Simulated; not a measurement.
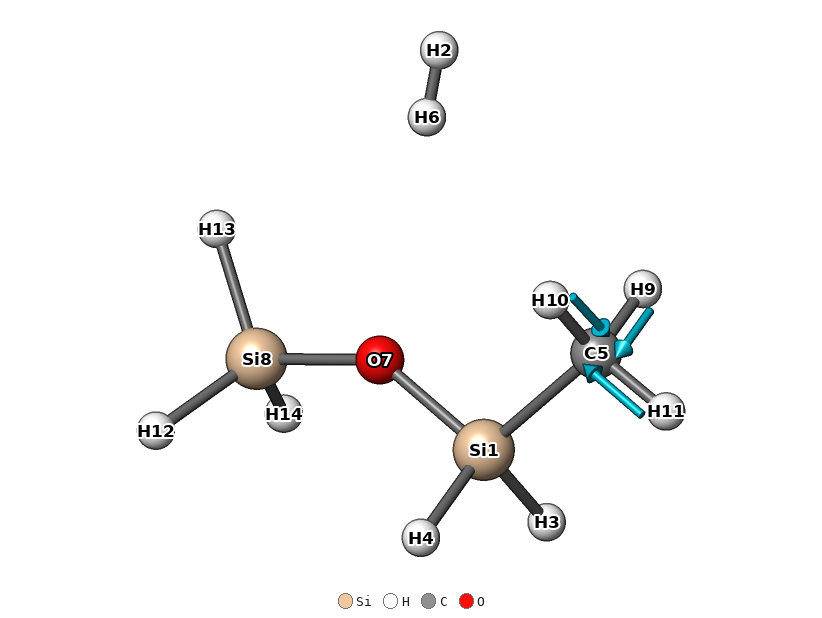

The arrows show one normal mode. Harmonic vibrations computed with RKS PBE0-D4/def2-TZVP at a stationary point of the same level.

**Describe the motion.**

Mostly in-phase stretching of 3 C–H bonds.

**At what wavenumber does it lie?**

3051 cm⁻¹; it is mode 33 of 36 counted from the lowest.

Run time: the PBE0-D4/def2-TZVP vibrational analysis behind this (14 atoms in its input) took 1.9 min of wall time on 8 threads of Arm Neoverse V1. The host was shared with other jobs. The program was a development build.
